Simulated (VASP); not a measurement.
# InSe monolayer and its bilayer, part 2 of 5

Aim: relax InSe monolayer, place its levels against the vacuum, then find how two sheets stack and bind.

VASP 6.6.1, plane waves and PAW; the level of theory is named at each step.

So far. Step 2 (Relaxing the monolayer): The run ended after 5 ionic steps, 0.014 eV below its first step, once forces and stress met EDIFFG = -0.015. Step 3 (A second relaxation): The start already met the threshold, so nothing moved.

## (4) Vacuum level and density of states

Level of this step: PBE with D3(BJ); plane waves and PAW (In, Se) (VASP).

A static run writes the electrostatic potential without exchange and correlation (LVHAR), which is flat in the vacuum and gives the level to count from. The dipole correction cancels the field that unlike faces would set up across the vacuum.

INCAR reads:

```
SYSTEM = InSe
PREC = Normal
ENCUT = 350
EDIFF = 1E-06
NELM = 120
ISMEAR = 0
SIGMA = 0.03
LREAL = .FALSE.
ALGO = Fast
GGA = PE
IVDW = 12
NBANDS = 15
LORBIT = 11
LWAVE = .FALSE.
LCHARG = .TRUE.
IDIPOL = 3
LDIPOL = .TRUE.
DIPOL = 0.5 0.5 0.5
LVHAR = .TRUE.
LVACPOTAV = .TRUE.
NEDOS = 1500
LELF = .TRUE.
```

POSCAR reads:

```
InSe
1.0
    4.0377204480      0.0000000000      0.0000000000
   -2.0188602240      3.4967684814      0.0000000000
    0.0000000000      0.0000000000     22.0000000000
In Se
2 2
Direct
    0.3333333333      0.6666666667      0.4366860628
    0.3333333333      0.6666666667      0.5633139372
    0.6666666667      0.3333333333      0.3773759262
    0.6666666667      0.3333333333      0.6226240738
```

KPOINTS reads:

```
Automatic mesh
0
Gamma
9 9 1
0 0 0
```

KPOINTS_OPT reads:

```
Line mode
14
Line-mode
Reciprocal
  0.00000000   0.00000000   0.00000000 GAMMA
  0.50000000   0.00000000   0.00000000 M

  0.50000000   0.00000000   0.00000000 M
  0.33333333   0.33333333   0.00000000 K

  0.33333333   0.33333333   0.00000000 K
  0.00000000   0.00000000   0.00000000 GAMMA
```

PAW data sets: In and Se (PBE family, release 64).

Command:

```console
mpirun -np 4 vasp_std
```

What it wrote:

```text
[banner, memory and clock lines left out]
running    4 mpi-ranks, on    1 nodes
 distrk:  each k-point on    4 cores,    1 groups
 distr:  one band on    1 cores,    4 groups

 POSCAR found type information on POSCAR InSe
 POSCAR found :  2 types and       4 ions
 LDA part: xc-table for (Slater+PW92), standard interpolation
|                                                                             |
|           W    W    AA    RRRRR   N    N  II  N    N   GGGG   !!!           |
|           W    W   A  A   R    R  NN   N  II  NN   N  G    G  !!!           |
|           W    W  A    A  R    R  N N  N  II  N N  N  G       !!!           |
|           W WW W  AAAAAA  RRRRR   N  N N  II  N  N N  G  GGG   !            |
|           WW  WW  A    A  R   R   N   NN  II  N   NN  G    G                |
|           W    W  A    A  R    R  N    N  II  N    N   GGGG   !!!           |
|                                                                             |
|     The number of bands has been changed from the values supplied in        |
|     The orbitals not found in the WAVECAR file will be initialized with     |
|     random numbers, which is usually adequate. For correlated               |
|     calculations, however, you should redo the groundstate calculation.     |
|     I found NBANDS = 15. Now, NBANDS = 16.                                  |
|                                                                             |

 POSCAR, INCAR and KPOINTS ok, starting setup
 FFT: planning ... GRIDC
 FFT: planning ... GRID_SOFT
 FFT: planning ... GRID
 WAVECAR not read
 entering main loop
       N       E                     dE             d eps       ncg     rms          rms(c)
DAV:   1     0.972996187854E+02    0.97300E+02   -0.43850E+03   384   0.570E+02
DAV:   2    -0.187870058617E+01   -0.99178E+02   -0.93231E+02   544   0.121E+02
DAV:   3    -0.144028766887E+02   -0.12524E+02   -0.12406E+02   528   0.500E+01
DAV:   4    -0.147063899569E+02   -0.30351E+00   -0.30332E+00   464   0.952E+00
DAV:   5    -0.147125945562E+02   -0.62046E-02   -0.62034E-02   544   0.125E+00    0.655E+00
RMM:   6    -0.142622350217E+02    0.45036E+00   -0.52251E-01   421   0.272E+00    0.385E+00
RMM:   7    -0.142119359605E+02    0.50299E-01   -0.31818E-01   433   0.225E+00    0.970E-01
RMM:   8    -0.141990502028E+02    0.12886E-01   -0.35422E-02   437   0.923E-01    0.188E-01
RMM:   9    -0.141990859299E+02   -0.35727E-04   -0.42153E-03   485   0.376E-01    0.152E-01
RMM:  10    -0.141992382550E+02   -0.15233E-03   -0.72252E-04   486   0.156E-01    0.866E-02
RMM:  11    -0.141992508895E+02   -0.12635E-04   -0.23004E-04   480   0.846E-02    0.320E-02
RMM:  12    -0.141992771567E+02   -0.26267E-04   -0.80698E-05   486   0.434E-02    0.106E-02
RMM:  13    -0.141993207910E+02   -0.43634E-04   -0.35557E-05   475   0.270E-02    0.132E-02
RMM:  14    -0.141993671429E+02   -0.46352E-04   -0.10130E-05   468   0.139E-02    0.559E-03
RMM:  15    -0.141993833305E+02   -0.16188E-04   -0.57707E-06   433   0.858E-03    0.643E-03
RMM:  16    -0.141993974309E+02   -0.14100E-04   -0.47073E-06   447   0.835E-03    0.528E-03
RMM:  17    -0.141994005997E+02   -0.31689E-05   -0.42143E-07   343   0.310E-03    0.496E-03
RMM:  18    -0.141994100979E+02   -0.94982E-05   -0.87893E-07   372   0.350E-03    0.320E-03
RMM:  19    -0.141994112575E+02   -0.11596E-05   -0.64520E-08   227   0.138E-03    0.203E-03
RMM:  20    -0.141994162707E+02   -0.50132E-05   -0.33310E-07   334   0.202E-03    0.396E-04
RMM:  21    -0.141994163113E+02   -0.40594E-07   -0.54463E-09   171   0.788E-04
|                                                                             |
|           W    W    AA    RRRRR   N    N  II  N    N   GGGG   !!!           |
|           W    W   A  A   R    R  NN   N  II  NN   N  G    G  !!!           |
|           W    W  A    A  R    R  N N  N  II  N N  N  G       !!!           |
|           W WW W  AAAAAA  RRRRR   N  N N  II  N  N N  G  GGG   !            |
|           WW  WW  A    A  R   R   N   NN  II  N   NN  G    G                |
|           W    W  A    A  R    R  N    N  II  N    N   GGGG   !!!           |
|                                                                             |
|     Did not find any points to average over, which means that no vacuum     |
|     field-free region was found. Please increase the size of  your cell     |
|     in the dimension of the dipole correction to obtain accurate            |
|     workfunction values.                                                    |
|                                                                             |

   1 F= -.15081197E+02 E0= -.15081197E+02  d E =-.942871E-11
 Start KPOINTS_OPT (optional k-point list driver)
k-point batch [1-12\42]
       N       E                     dE             ncg
DAV:   1    -0.285917105675E+03   -0.23548E+04      384
DAV:   2    -0.138852861906E+04   -0.11026E+04      560
DAV:   3    -0.153964630620E+04   -0.15112E+03      512
DAV:   4    -0.154319604653E+04   -0.35497E+01      472
DAV:   5    -0.154327694861E+04   -0.80902E-01      552
DAV:   6    -0.154327970543E+04   -0.27568E-02      512
DAV:   7    -0.154327981800E+04   -0.11257E-03      560
DAV:   8    -0.154327982439E+04   -0.63946E-05      408
DAV:   9    -0.154327982474E+04   -0.35288E-06      376
[...]
k-point batch [37-42\42]
       N       E                     dE             ncg
DAV:   1     0.188243552351E+04   -0.46101E+03      192
DAV:   2     0.136593479214E+04   -0.51650E+03      288
DAV:   3     0.129448908408E+04   -0.71446E+02      272
DAV:   4     0.129302068151E+04   -0.14684E+01      224
DAV:   5     0.129298093048E+04   -0.39751E-01      264
DAV:   6     0.129297907899E+04   -0.18515E-02      264
DAV:   7     0.129297899639E+04   -0.82597E-04      304
DAV:   8     0.129297899478E+04   -0.16150E-05      208
DAV:   9     0.129297899468E+04   -0.91577E-07      224
```

Elapsed: 35 s, on 4 MPI ranks of AMD EPYC 7R43, shared host; peak memory 0.5 GiB; 2.1 min of CPU time.

OUTCAR, selected parts (step 4):

```text
The static configuration has the point symmetry D_3h.

 Found     12 irreducible k-points:

   k-points           NKPTS =     12   k-points in BZ     NKDIM =     12   number of bands    NBANDS=     16

   NELECT =      18.0000    total number of electrons

 E-fermi :  -2.8048

 k-point     1 :       0.0000    0.0000    0.0000
  band No.  band energies     occupation
    ...
      5      -3.3717      2.00000
      6      -3.3717      2.00000
      7      -3.2993      2.00000
      8      -3.2993      2.00000
      9      -3.0015      2.00000
     10      -1.3024      0.00000
     11      -0.0815      0.00000
     12       2.1366      0.00000
     13       2.1366      0.00000
     14       2.6924      0.00000
    ...

 k-point     2 :       0.1111    0.0000    0.0000
  band No.  band energies     occupation
    ...
      5      -4.0246      2.00000
      6      -3.9111      2.00000
      7      -3.5177      2.00000
      8      -3.4284      2.00000
      9      -2.9396      2.00000
     10      -0.7411      0.00000
     11       0.5034      0.00000
     12       1.5204      0.00000
     13       2.2434      0.00000
     14       2.7005      0.00000
    ...

 Edisp (eV)   -0.88178

  Total      -0.02543    -0.02543    -0.00575     0.00000     0.00000    -0.00000
  in kB      -0.13119    -0.13119    -0.02967     0.00000     0.00000    -0.00000
  external pressure =       -0.10 kB  Pullay stress =        0.00 kB

 POSITION                                       TOTAL-FORCE (eV/Angst)
 -----------------------------------------------------------------------------------
     -0.00000      2.33118      9.60709         0.000000      0.000000     -0.004978
     -0.00000      2.33118     12.39291         0.000000      0.000000      0.004978
      2.01886      1.16559      8.30227        -0.000000     -0.000000      0.000669
      2.01886      1.16559     13.69773        -0.000000     -0.000000     -0.000669
 -----------------------------------------------------------------------------------
    total drift:                                0.000003     -0.000002      0.000000

  FREE ENERGIE OF THE ION-ELECTRON SYSTEM (eV)
  ---------------------------------------------------
  free  energy   TOTEN  =       -15.0811973754 eV

  energy  without entropy=      -15.0811973754  energy(sigma->0) =      -15.08119738

 vacuum level on the upper side and lower side of the slab         3.093         3.093

[... 11 parts as in an earlier step ...]

[... 3 further parts left out ...]
```

Numbers from this step:

```yaml
electronic_cycles: 21
fermi_energy: -2.805 eV
least_gap_on_mesh_and_path: 1.628 eV
least_direct_gap_on_mesh_and_path: 1.699 eV
vacuum_levels: 3.093, 3.093 eV
ionisation_potentials_of_the_upper_and_lower_face: 6.024, 6.024 eV
electron_affinities_of_the_upper_and_lower_face: 4.395, 4.395 eV
```

The electronic bands at the labelled points (eV, zero at the valence-band top; v1 is the highest filled band, c1 the lowest empty one):

```
point     v4     v3     v2     v1    c1    c2    c3    c4
    Γ  -0.44  -0.37  -0.37  -0.07  1.63  2.85  5.07  5.07
    M  -1.50  -1.46  -1.29  -0.92  2.32  2.34  4.25  4.54
    K  -2.70  -1.70  -1.23  -1.07  2.56  3.12  4.01  5.06
    Γ  -0.44  -0.37  -0.37  -0.07  1.63  2.85  5.07  5.07
```

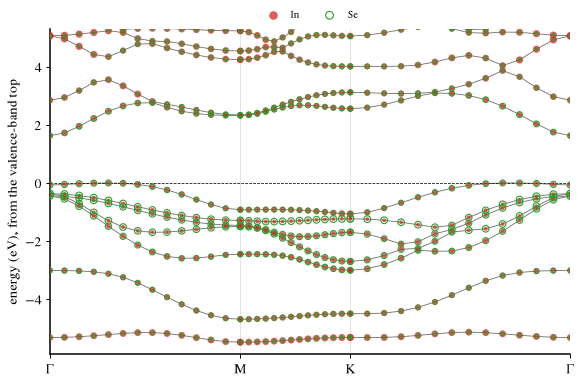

Electronic bands along the path; dots are coloured as in the legend, and their area grows with the weight.

Zero at the Fermi level. Table of planar average of the electrostatic potential by height:

```
height (Å)  planar average of the electrostatic potential (eV)
         0                                                5.90
         2                                                5.90
         4                                                5.90
         6                                                5.86
         8                                               -4.12
        10                                               -4.13
        12                                               -4.13
        14                                               -4.12
        16                                                5.86
        18                                                5.90
        20                                                5.90
```

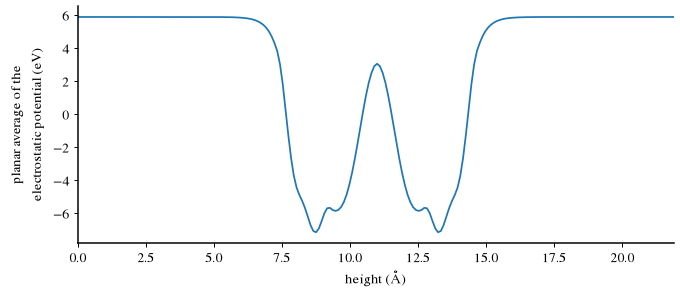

Planar average of the electrostatic potential against height.

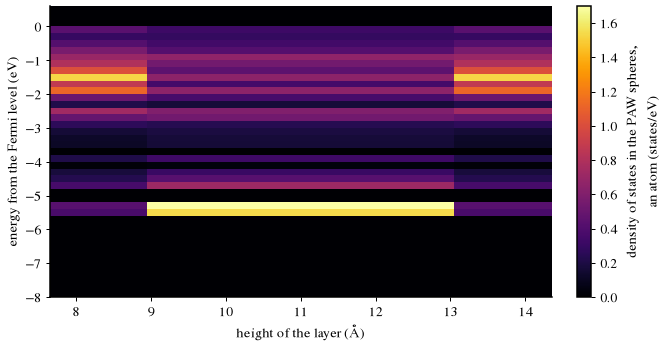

Density of states in the PAW spheres, an atom over height of the layer and energy from the Fermi level.

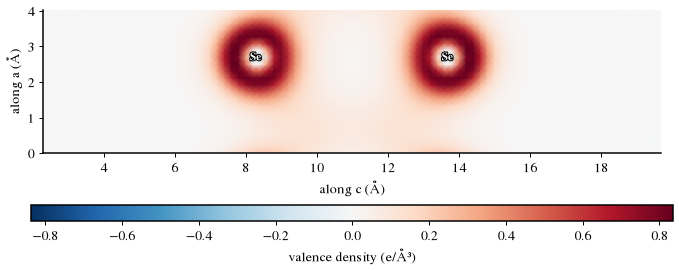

Valence density in the ca plane at fractional y = 0.333, with atoms of Se within 0.2 Å of it. It is the smooth field of the valence electrons, not physical close to the nuclei. The far vacuum is left out of the map.

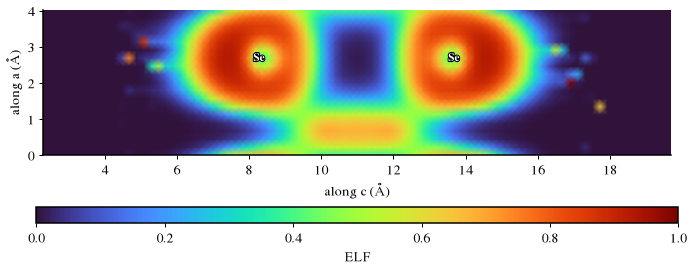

ELF in the ca plane at fractional y = 0.333, with atoms of Se within 0.2 Å of it. It is the smooth field of the valence electrons, not physical close to the nuclei. The far vacuum is left out of the map.

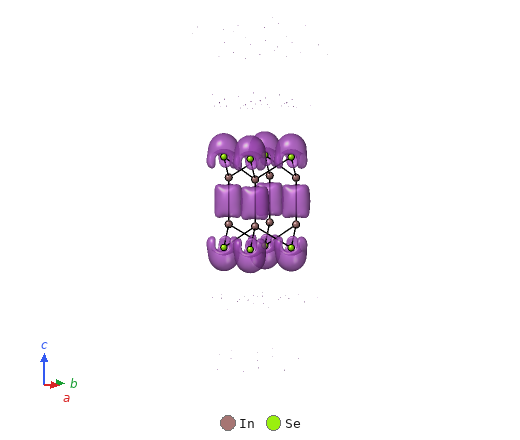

Surface of ELF = 0.85. 2×2×1 cells are drawn.

The map of layer states is cut here 0.5 eV above the Fermi level, so it leaves out the states above that.

The vacuum level lies 6.02 eV above the highest filled level at the upper face; both faces agree, as the slab has next to no dipole.

The program found no field-free point at its default tolerance, but its printed level agrees with the flat part of the planar average.

## (5) The slab in a field, field -0.1

A field across the slab, with the atoms held, gives the electronic response: the dipole changes linearly with the field, and the energy has a linear term from the slab's own dipole and a quadratic one from its polarisability.

INCAR reads:

```
SYSTEM = InSe
PREC = Normal
ENCUT = 350
EDIFF = 1E-06
NELM = 120
ISMEAR = 0
SIGMA = 0.03
LREAL = .FALSE.
ALGO = Fast
GGA = PE
IVDW = 12
NBANDS = 15
LORBIT = 11
LWAVE = .FALSE.
LCHARG = .FALSE.
KPAR = 4
IDIPOL = 3
LDIPOL = .TRUE.
DIPOL = 0.5 0.5 0.5
EFIELD = -0.1
```

POSCAR is that of step 4.

KPOINTS is that of step 4.

Command:

```console
mpirun -np 4 vasp_std
```

What it wrote:

```text
[... set-up lines as in an earlier step ...]
 entering main loop
       N       E                     dE             d eps       ncg     rms          rms(c)
DAV:   1     0.972263168775E+02    0.97226E+02   -0.44182E+03   360   0.607E+02
DAV:   2    -0.110555861100E+01   -0.98332E+02   -0.92648E+02   536   0.127E+02
DAV:   3    -0.143414067572E+02   -0.13236E+02   -0.13091E+02   444   0.539E+01
DAV:   4    -0.147254731275E+02   -0.38407E+00   -0.38258E+00   479   0.110E+01
DAV:   5    -0.147340312138E+02   -0.85581E-02   -0.85572E-02   473   0.153E+00    0.655E+00
RMM:   6    -0.142655988743E+02    0.46843E+00   -0.55461E-01   395   0.294E+00    0.386E+00
RMM:   7    -0.142153527321E+02    0.50246E-01   -0.34608E-01   421   0.244E+00    0.101E+00
RMM:   8    -0.142015158116E+02    0.13837E-01   -0.34128E-02   434   0.973E-01    0.232E-01
RMM:   9    -0.142019991500E+02   -0.48334E-03   -0.54553E-03   472   0.425E-01    0.179E-01
RMM:  10    -0.142019820520E+02    0.17098E-04   -0.81759E-04   462   0.157E-01    0.860E-02
RMM:  11    -0.142020640001E+02   -0.81948E-04   -0.31836E-04   445   0.114E-01    0.220E-02
RMM:  12    -0.142020798739E+02   -0.15874E-04   -0.79149E-05   474   0.472E-02    0.207E-02
RMM:  13    -0.142021457781E+02   -0.65904E-04   -0.65900E-05   433   0.384E-02    0.167E-02
RMM:  14    -0.142021667385E+02   -0.20960E-04   -0.11467E-05   441   0.166E-02    0.616E-03
RMM:  15    -0.142022128325E+02   -0.46094E-04   -0.99023E-06   426   0.121E-02    0.234E-03
RMM:  16    -0.142022215238E+02   -0.86912E-05   -0.29191E-06   372   0.606E-03    0.247E-03
RMM:  17    -0.142022315573E+02   -0.10034E-04   -0.18326E-06   373   0.443E-03    0.201E-03
RMM:  18    -0.142022360758E+02   -0.45185E-05   -0.25379E-07   284   0.221E-03    0.142E-03
RMM:  19    -0.142022457613E+02   -0.96856E-05   -0.40328E-07   259   0.200E-03    0.114E-03
RMM:  20    -0.142022485768E+02   -0.28154E-05   -0.11758E-07   212   0.149E-03    0.118E-03
RMM:  21    -0.142022503883E+02   -0.18116E-05   -0.10180E-07   214   0.139E-03    0.103E-04
RMM:  22    -0.142022505831E+02   -0.19474E-06   -0.18265E-08   132   0.113E-03
   1 F= -.15084032E+02 E0= -.15084032E+02  d E =-.699695E-11
```

Run time: 19 s. Hardware: 4 MPI ranks; peak memory 0.7 GiB.

From OUTCAR (step 5):

```text
   NELECT =      18.0000    total number of electrons

 dipolmoment           0.000000      0.000000     -0.056707 electrons x Angstroem

 E-fermi :  -2.8043

 k-point     1 :       0.0000    0.0000    0.0000
  band No.  band energies     occupation
    ...
      5      -3.3769      2.00000
      6      -3.3769      2.00000
      7      -3.2951      2.00000
      8      -3.2951      2.00000
      9      -3.0022      2.00000
     10      -1.3031      0.00000
     11      -0.0817      0.00000
     12       2.1360      0.00000
     13       2.1360      0.00000
     14       2.4470      0.00000
    ...

 Edisp (eV)   -0.88178

  Total      -0.02341    -0.02341    -0.00802     0.00000     0.00000    -0.00000
  in kB      -0.12077    -0.12077    -0.04138     0.00000     0.00000    -0.00000
  external pressure =       -0.09 kB  Pullay stress =        0.00 kB

 POSITION                                       TOTAL-FORCE (eV/Angst)
 -----------------------------------------------------------------------------------
     -0.00000      2.33118      9.60709         0.000000      0.000000      0.012906
     -0.00000      2.33118     12.39291         0.000000      0.000000      0.023059
      2.01886      1.16559      8.30227         0.000000      0.000000     -0.017736
      2.01886      1.16559     13.69773        -0.000000     -0.000000     -0.018230
 -----------------------------------------------------------------------------------
    total drift:                                0.000003     -0.000002     -0.000066

  FREE ENERGIE OF THE ION-ELECTRON SYSTEM (eV)
  ---------------------------------------------------
  free  energy   TOTEN  =       -15.0840316472 eV

  energy  without entropy=      -15.0840316472  energy(sigma->0) =      -15.08403165

 vacuum level on the upper side and lower side of the slab         3.723         2.311

[... 8 parts as in an earlier step ...]

[... 9 further parts left out ...]
```

This step gave:

```
electronic cycles : 22
Fermi energy      : -2.804 eV
dipole moment     : 0, 0, -0.05671 e·Å
```

VASP counts the dipole in electrons times Å, so a positive number points the physical dipole along −c. A positive EFIELD is likewise a physical field along −c.

Energy at zero smearing: -15.08403 eV.

## (6) The slab in a field, field 0.1

Changes to INCAR since step 5:

```diff
@@ -19,2 +19,2 @@
 DIPOL = 0.5 0.5 0.5
-EFIELD = -0.1
+EFIELD = 0.1
```

POSCAR is that of step 5.

KPOINTS is that of step 5.

Command:

```console
mpirun -np 4 vasp_std
```

What it wrote:

```text
[... set-up lines as in an earlier step ...]
 entering main loop
       N       E                     dE             d eps       ncg     rms          rms(c)
DAV:   1     0.971146769826E+02    0.97115E+02   -0.44187E+03   360   0.607E+02
DAV:   2    -0.128665442596E+01   -0.98401E+02   -0.92849E+02   535   0.127E+02
DAV:   3    -0.143693167061E+02   -0.13083E+02   -0.12952E+02   458   0.540E+01
DAV:   4    -0.147259723009E+02   -0.35666E+00   -0.35579E+00   486   0.108E+01
[...]
RMM:  20    -0.142022486057E+02   -0.29321E-05   -0.13461E-07   222   0.155E-03    0.127E-03
RMM:  21    -0.142022500385E+02   -0.14328E-05   -0.66861E-08   186   0.125E-03    0.288E-04
RMM:  22    -0.142022506275E+02   -0.58903E-06   -0.43977E-08   170   0.125E-03
   1 F= -.15084032E+02 E0= -.15084032E+02  d E =-.266020E-17
```

Run time: 18 s. Hardware: 4 MPI ranks; peak memory 0.7 GiB.

From OUTCAR (step 6):

```text
 Edisp (eV)   -0.88178

  Total      -0.02353    -0.02353    -0.00811    -0.00000     0.00000     0.00000
  in kB      -0.12139    -0.12139    -0.04182    -0.00000     0.00000     0.00000
  external pressure =       -0.09 kB  Pullay stress =        0.00 kB

 POSITION                                       TOTAL-FORCE (eV/Angst)
 -----------------------------------------------------------------------------------
     -0.00000      2.33118      9.60709         0.000000     -0.000000     -0.023061
     -0.00000      2.33118     12.39291         0.000000      0.000000     -0.012896
      2.01886      1.16559      8.30227         0.000000     -0.000000      0.018209
      2.01886      1.16559     13.69773        -0.000000     -0.000000      0.017748
 -----------------------------------------------------------------------------------
    total drift:                                0.000003     -0.000001      0.000043

  FREE ENERGIE OF THE ION-ELECTRON SYSTEM (eV)
  ---------------------------------------------------
  free  energy   TOTEN  =       -15.0840316916 eV

  energy  without entropy=      -15.0840316916  energy(sigma->0) =      -15.08403169

[... 2 parts as in an earlier step ...]

[... 1 further part left out ...]
[key lines of the parts left out:]
E-fermi :  -2.7611
```

This step gave:

```
Fermi energy  : -2.761 eV
dipole moment : 0, 0, 0.05670 e·Å
```

Energy at zero smearing: -15.08403 eV.

(Continued in part 3 of 5.)

[Lines on the potential files, build, host, timing and source positions are cut from VASP's logs without a mark.]

[Logs are printed without paths, hosts, clocks, repeated set-up lines and the standing remarks that a program may print on its own settings, such as how far it seeks lower states.]

[Hosts, paths, dates, database ids (printed as entryN), source tags and the programs' standing remarks are cut or masked in the printed files.]

[Runs that stopped without an error message from VASP are left out.]

[In band tables of VASP the shares of atoms and orbitals are scaled to a sum of 1 inside the atoms' spheres.]
